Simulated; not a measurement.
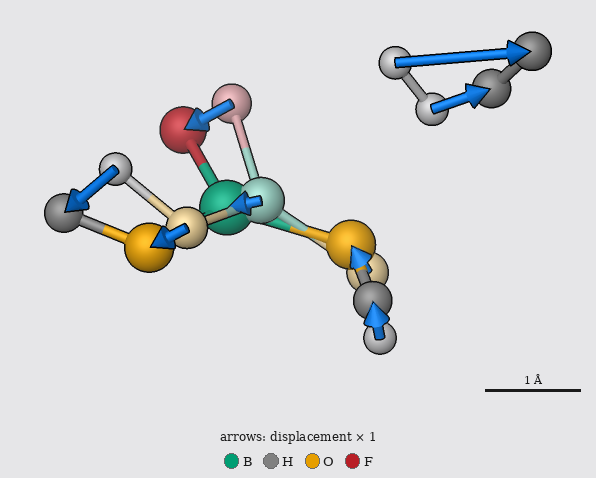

This is a relaxation of BH$_{4}$O$_{2}$F. The starting structure is drawn faded, the final one solid; blue arrows show the displacements, at their true length. The two geometries are superimposed by the best rigid fit.

A ball-and-stick model, seen at a tilt.

The run was meant to prepare an end point of a later path (reaction) calculation, from a guessed geometry; whether the relaxed structure still is that end point isn't judged here.

Computed with an electronic-structure code, RKS PBE/def2-SVP.

Input
```yaml
crystal:
  periodic: [false, false, false]
  atoms:
    - { symbol: B, position_ang: [0.098064, 0.527626, -0.214097] }
    - { symbol: H, position_ang: [-0.062318, -0.465438, 1.963125] }
    - { symbol: O, position_ang: [1.336722, -0.015641, -0.427802] }
    - { symbol: H, position_ang: [1.272703, -0.885231, -0.862352] }
    - { symbol: F, position_ang: [-1.015969, -0.12294, -0.603193] }
    - { symbol: O, position_ang: [-0.055351, 1.769843, 0.381261] }
    - { symbol: H, position_ang: [0.816132, 2.126567, 0.635156] }
    - { symbol: H, position_ang: [-0.198482, 0.243915, 1.986002] }
basis:
  gaussian: { orbitals: def2-SVP }
hamiltonian:
  xc: pbe
relax:
  f_tol: 0.03
  max_steps: 50
```

Command:
```bash
dft run input.yaml --threads 2 --pin off --max-ram 3072MiB --backend cpu --events-out ev --progress --plain --runs-dir out
```

**Atoms of which element are displaced furthest, and by how much?**

Hydrogen: up to 1.48 Å, against 0.63 Å for fluorine.

**Describe the change and its energy.**

After 16 geometry steps the energy has fallen by 18.1 kJ/mol. Largest force component: 1.9 eV/Å at the start, 0.023 eV/Å at the end. H2 moves most after the best rigid fit: 1.48 Å. By element the largest moves are H 1.48 Å, F 0.63 Å, O 0.48 Å, B 0.38 Å. Among the contacts that change: H2–H8 0.723 → 0.770 Å, B1–O6 1.386 → 1.364 Å. Cost: 23 s on 2 threads of Intel(R) Xeon(R) Platinum 8259CL CPU @ 2.50GHz (Skylake/Cascade Lake), with other jobs on the host, peak memory 0.16 GiB.

Limits of the set-up: the start holds two separate molecules, 2.2 Å apart at their closest, whose relative position is a soft coordinate and is computed without a dispersion correction.
